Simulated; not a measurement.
C3H11AlO: frequency calculation

System: C3H11AlO, SMILES C[Al-](C)(C)[OH2+].
Method: HF/3-21G, RHF.

The geometry was optimised with HF/3-21G. Figures and captions count atoms from 1; the log counts them from 0 in places.

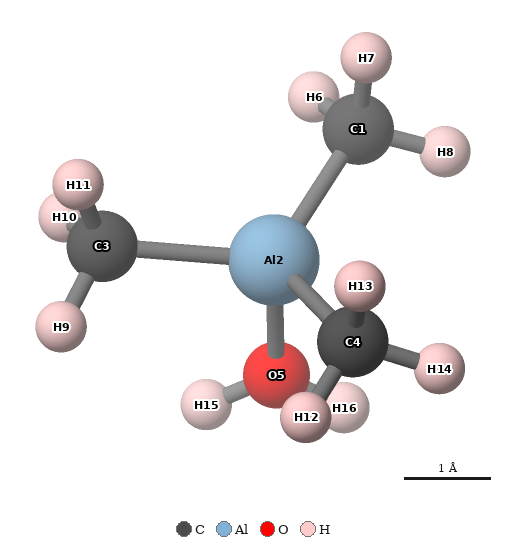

The structure as given in the input (ball-and-stick view, seen at a tilt; atoms are numbered from 1 in the order of the input). Sticks mark near contacts. Bond lengths as drawn: Al–C 2.01 to 2.02 Å, Al–O 1.96 Å, C–H 1.09 Å and H–O 0.96 to 0.97 Å.

Input file
```yaml
crystal:
  periodic: [false, false, false]
  atoms:
    - symbol: C
      position_ang: [-0.555999, 0.749942, -1.827665]
    - symbol: Al
      position_ang: [0.054158, -0.061383, -0.090661]
    - symbol: C
      position_ang: [1.741294, 0.686144, 0.722012]
    - symbol: C
      position_ang: [-0.287559, -2.026582, 0.171018]
    - symbol: O
      position_ang: [-1.182346, 0.747402, 1.191769]
    - symbol: H
      position_ang: [-0.438224, 1.833700, -1.830384]
    - symbol: H
      position_ang: [0.032064, 0.365158, -2.661198]
    - symbol: H
      position_ang: [-1.600010, 0.532183, -2.056960]
    - symbol: H
      position_ang: [1.894247, 0.357091, 1.751197]
    - symbol: H
      position_ang: [1.763496, 1.777051, 0.713939]
    - symbol: H
      position_ang: [2.615497, 0.356293, 0.160855]
    - symbol: H
      position_ang: [-0.039144, -2.348704, 1.182423]
    - symbol: H
      position_ang: [0.324605, -2.618799, -0.509546]
    - symbol: H
      position_ang: [-1.324352, -2.307816, -0.018083]
    - symbol: H
      position_ang: [-0.853698, 1.289987, 1.919567]
    - symbol: H
      position_ang: [-2.144030, 0.668324, 1.181697]
basis:
  gaussian:
    orbitals: 3-21G.json
hamiltonian:
  xc: hf
phonons:
  temperatures:
    t_min: 298.15
    t_max: 298.15
    t_step: 1
```

Hardware: 1 thread of Arm Neoverse V1, 24 GiB of memory available, shared host.

Run as:
```bash
dft run in.yaml --threads 1 --pin off --max-ram 3480MiB --events-out events.jsonl --progress --plain --runs-dir runs
```

Log
```
Functional definition: HF
  name "HF"
  exchange = exact_x
  correlation = 0
897 factors; integrals over basis functions are off by at most 5.3e-4 eV
mean field evaluation 1: about -11818.4872 eV, gradient 3.8e1 eV
mean field evaluation 2: about -11818.6672 eV, gradient 3.8e1 eV
mean field evaluation 4: about -11822.0609 eV, gradient 2.5e0 eV
mean field evaluation 8: about -11822.0813 eV, gradient 6.8e-5 eV
mean field -11822.08134542 eV, -434.4534761495 hartree, gradient 1.7e-5 eV, S^2 0.000000; 0 other end points of the search recorded, 0 dependent functions left out
the calculation of the forces begins
reference -11822.08134542 eV, -434.4534761495 hartree; 25, 25 occupied and 46, 46 virtual orbitals, 897 factors
these checks for a lower state are left out or cut short: stability, starts, cluster_reference, orbital_swaps, neighbouring_geometries, increment
897 factors; integrals over basis functions are off by at most 5.3e-4 eV
mean field evaluation 16: about -11822.0812 eV, gradient 6.4e-3 eV
mean field -11822.08119086 eV, -434.4534704695 hartree, gradient 3.1e-6 eV, S^2 0.000000; 0 other end points of the search recorded, 0 dependent functions left out
[... from here on the field's lines of each further geometry are left out, up to the last ...]
the calculation of the forces begins
reference -11822.08133061 eV, -434.4534756052 hartree; 25, 25 occupied and 46, 46 virtual orbitals, 897 factors
these checks for a lower state are left out or cut short: stability, starts, cluster_reference, orbital_swaps, neighbouring_geometries, increment
897 factors; integrals over basis functions are off by at most 5.3e-4 eV
mean field -11822.08133424 eV, -434.4534757387 hartree, gradient 3.1e-6 eV, S^2 0.000000; 0 other end points of the search recorded, 0 dependent functions left out
the calculation of the forces begins
reference -11822.08133424 eV, -434.4534757387 hartree; 25, 25 occupied and 46, 46 virtual orbitals, 897 factors
Total energy: -11822.08134542 eV, -434.4534761495 hartree
Atom 0 at    -0.555999     0.749942    -1.827665 Å, force     0.000073    -0.000847    -0.001294 eV/Å
Atom 1 at     0.054158    -0.061383    -0.090661 Å, force    -0.000003     0.000558     0.000157 eV/Å
Atom 2 at     1.741294     0.686144     0.722012 Å, force     0.000570    -0.000693     0.000689 eV/Å
Atom 3 at    -0.287559    -2.026582     0.171018 Å, force    -0.000253     0.000219     0.000356 eV/Å
Atom 4 at    -1.182346     0.747402     1.191769 Å, force     0.001034     0.000884     0.001994 eV/Å
Atom 5 at    -0.438224     1.833700    -1.830384 Å, force    -0.000111    -0.000027     0.000055 eV/Å
Atom 6 at     0.032064     0.365158    -2.661198 Å, force    -0.000360     0.000501     0.000634 eV/Å
Atom 7 at    -1.600010     0.532183    -2.056960 Å, force     0.000480     0.000025     0.000215 eV/Å
Atom 8 at     1.894247     0.357091     1.751197 Å, force    -0.000359     0.000235    -0.001059 eV/Å
Atom 9 at     1.763496     1.777051     0.713939 Å, force     0.000058    -0.000172    -0.000008 eV/Å
Atom 10 at     2.615497     0.356293     0.160855 Å, force    -0.000389     0.000417     0.000206 eV/Å
Atom 11 at    -0.039144    -2.348704     1.182423 Å, force    -0.000008     0.000090    -0.000122 eV/Å
Atom 12 at     0.324605    -2.618799    -0.509546 Å, force     0.000106    -0.000012    -0.000056 eV/Å
Atom 13 at    -1.324352    -2.307816    -0.018083 Å, force    -0.000159    -0.000157    -0.000186 eV/Å
Atom 14 at    -0.853698     1.289987     1.919567 Å, force     0.000049    -0.000482    -0.000854 eV/Å
Atom 15 at    -2.144030     0.668324     1.181697 Å, force    -0.000730    -0.000538    -0.000727 eV/Å
Dipole moment:    -0.760934     0.497011     0.785441 e Å
Vibrations: 37.04 85.81 103.61 105.73 154.33 157.30 184.39 203.69 207.27 390.06 459.17 545.93 595.63 660.93 662.74 673.93 731.39 765.26 843.80 848.53 861.53 1418.89 1419.39 1423.35 1632.35 1633.52 1633.98 1641.29 1643.71 1643.80 1779.05 3131.48 3135.23 3137.18 3183.74 3188.59 3190.79 3195.37 3196.26 3198.17 3871.85 3996.98 cm⁻¹, zero-point energy 3.817042 eV
```

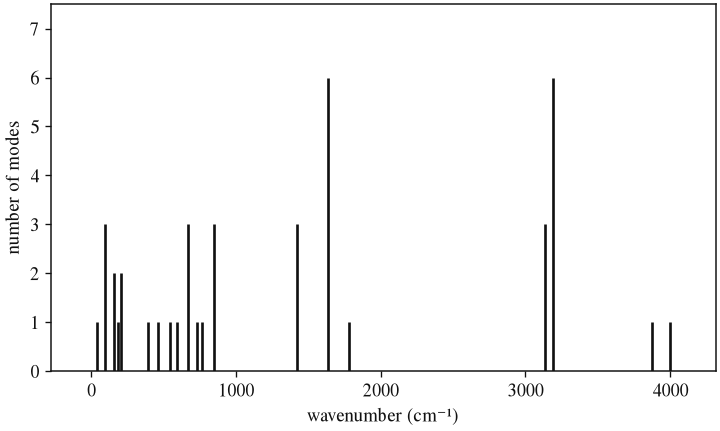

Harmonic vibrational wavenumbers from the force constants; neighbouring modes closer than 18 cm⁻¹ are counted in one stick. 42 modes from 37 to 3997 cm⁻¹, none imaginary.

Results in brief

- outcome: converged
- total energy: −434.453476 hartree
- basis functions: 71
- largest force: 0.002 eV/Å
- zero-point energy: 0.140274 hartree
- dipole moment: 5.77 D
- wavenumbers, lowest and highest: 37 and 3997 cm⁻¹
- wall time: 91 s
- peak memory: 0.14 GiB
